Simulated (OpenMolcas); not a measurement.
# GaH2O (SMILES [O][GaH2]) at UHF/ANO-RCC-MB (DKH4, Cholesky decomposition, PCM methanol, population LoProp)

Aim: the energy difference between two shapes of GaH2O at UHF/ANO-RCC-MB (DKH4, Cholesky decomposition, PCM methanol, population LoProp), from 2 runs. 

Program for the calculation: OpenMolcas 26.06.

6 further runs of the same task are left out: 6 set aside as unsound or not needed.

## (1) The structure to begin with

The species is GaH2O (4 atoms), meant as a doublet with charge 0. SMILES: `[O][GaH2]`. The shape is that of a PBE0-D4/def2-TZVP optimisation.

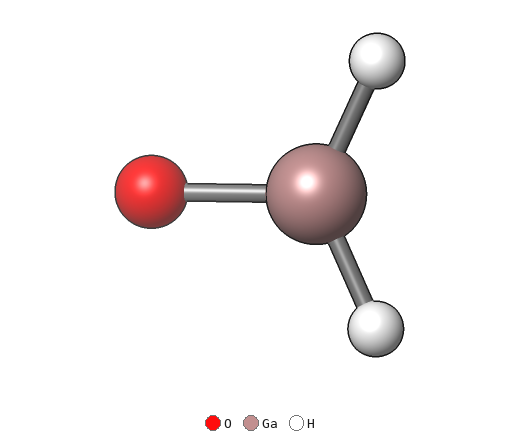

The structure, seen from a chosen angle (oxygen red, gallium pink, hydrogen white).

## (2) The charge distribution at UHF/ANO-RCC-MB (DKH4, Cholesky decomposition, PCM methanol, population LoProp)

Contents of test.input:

```
>>> EXPORT MOLCAS_PRINT=2
&gateway
xbas
O.ANO-RCC-MB
Ga.ANO-RCC-MB
H.ANO-RCC-MB
End of Basis
zmat
O1
Ga2 1 1.794293
H3 2 1.555674 1 114.9213
H4 2 1.555771 3 130.15392 1 -179.99401
End of ZMAT
rf-input
PCM-Model
Solvent=methanol
End of RF-Input
&seward
high
relativistic
R04O02
expert
&scf
uhf
spin
2
prorbitals
1
&loprop
nofield
```

Run with:

```console
export MOLCAS_MEM=1860
pymolcas test.input > test.log
```

The log of the run:

```text
--- Start Module: gateway ---
[...]
--- Stop Module: gateway /rc=_RC_ALL_IS_WELL_ ---
[...]
 ###    WARNING:  EXPERT option is ON!                                       ###
 ###############################################################################
               SEWARD will generate:
[...]
      Basis functions           25
[...]
--- Start Module: scf ---
[...]
       Convergence after  14 Iterations
[...]
::    Total SCF energy                              -2018.2277947437
[...]
      Total spin, S                                     0.5045013196
[...]
      Total electronic charge=   41.000000
      Total            charge=   -0.000000
[...]
      Dipole Moment (debye):
      Origin of the operator (angstrom)=   -0.0000    0.0000    1.4794
                   X=  3.1751E-04               Y= -2.7800E-04               Z=  2.1379E+00           Total=  2.1379E+00
      Quadrupole Moment (debye*angstrom):
[...]
--- Stop Module: scf /rc=_RC_ALL_IS_WELL_ ---
[...]
--- Start Module: loprop ---
[...]
--- Stop Module: loprop /rc=_RC_ALL_IS_WELL_ ---
[...]
```

Wall time 8.4 s (1 thread of Arm Neoverse V1, shared host); peak memory 0.22 GiB.

Atomic charges (e):

```tsv
atom	Mulliken	program's own
O1	-0.536	-0.388
Ga2	+0.712	+0.516
H3	-0.088	-0.064
H4	-0.088	-0.064
```

## (3) The distorted shape, same level

Contents of test.input:

```
&GATEWAY
 XBAS
 O.ANO-RCC-MB
 Ga.ANO-RCC-MB
 H.ANO-RCC-MB
 End of Basis
 ZMAT
 O1
 Ga2 1 1.798972
 H3 2 1.449466 1 111.63203
 H4 2 1.557875 3 129.37263 1 -173.37204
 End of ZMAT
 RF-INPUT
 PCM-Model
 Solvent=methanol
 End of RF-Input

&SEWARD
 HIGH
 RELATIVISTIC=R04O02
 EXPERT

&SCF
 UHF
 SPIN=2
 PRORBITALS=1

&LOPROP
 NOFIELD
```

Run with:

```console
export MOLCAS_MEM=1860
pymolcas test.input > test.log
```

The log of the run:

```text
--- Start Module: gateway ---
[...]
--- Stop Module: gateway /rc=_RC_ALL_IS_WELL_ ---
[...]
 ###    WARNING:  EXPERT option is ON!                                       ###
 ###############################################################################
               SEWARD will generate:
[...]
      Basis functions           25
[...]
--- Start Module: scf ---
[...]
       Convergence after  17 Iterations
[...]
::    Total SCF energy                              -2018.2204921655
[...]
      Total spin, S                                     0.5045762470
[...]
      Total electronic charge=   41.000000
      Total            charge=   -0.000000
[...]
      Dipole Moment (debye):
      Origin of the operator (angstrom)=   -0.0001    0.0016    1.4829
                   X= -2.0669E-01               Y= -2.0033E-01               Z=  2.1237E+00           Total=  2.1431E+00
      Quadrupole Moment (debye*angstrom):
[...]
--- Stop Module: scf /rc=_RC_ALL_IS_WELL_ ---
[...]
--- Start Module: loprop ---
[...]
--- Stop Module: loprop /rc=_RC_ALL_IS_WELL_ ---
[...]
```

Run time: 8.7 s. Hardware: 1 thread of Arm Neoverse V1, shared host; peak memory 0.22 GiB.

Atomic charges (e):

```tsv
atom	Mulliken	program's own
O1	-0.535	-0.389
Ga2	+0.749	+0.540
H3	-0.130	-0.090
H4	-0.085	-0.062
```

## (4) What came out

Level: UHF/ANO-RCC-MB (DKH4, Cholesky decomposition, PCM methanol, population LoProp).

| quantity | value |
| --- | --- |
| first shape: total energy | -2018.22779 Eh |
| first shape: dipole moment | 2.14 D |
| first shape: HOMO energy (highest over α and β) | -12.39 eV |
| first shape: LUMO energy (lowest over α and β) | 1.51 eV |
| first shape: ⟨S²⟩ | 0.759 |
| distorted shape: total energy | -2018.22049 Eh |
| distorted shape: dipole moment | 2.14 D |
| distorted shape: HOMO energy (highest over α and β) | -12.38 eV |
| distorted shape: LUMO energy (lowest over α and β) | 1.43 eV |
| distorted shape: ⟨S²⟩ | 0.759 |
| energy change with the atoms displaced | 0.199 eV |

In words: With the atoms displaced the energy rises by 0.20 eV (19.2 kJ/mol). The first shape isn't relaxed at this level, so the change isn't measured from a minimum. The minimal basis adds a large error of its own.
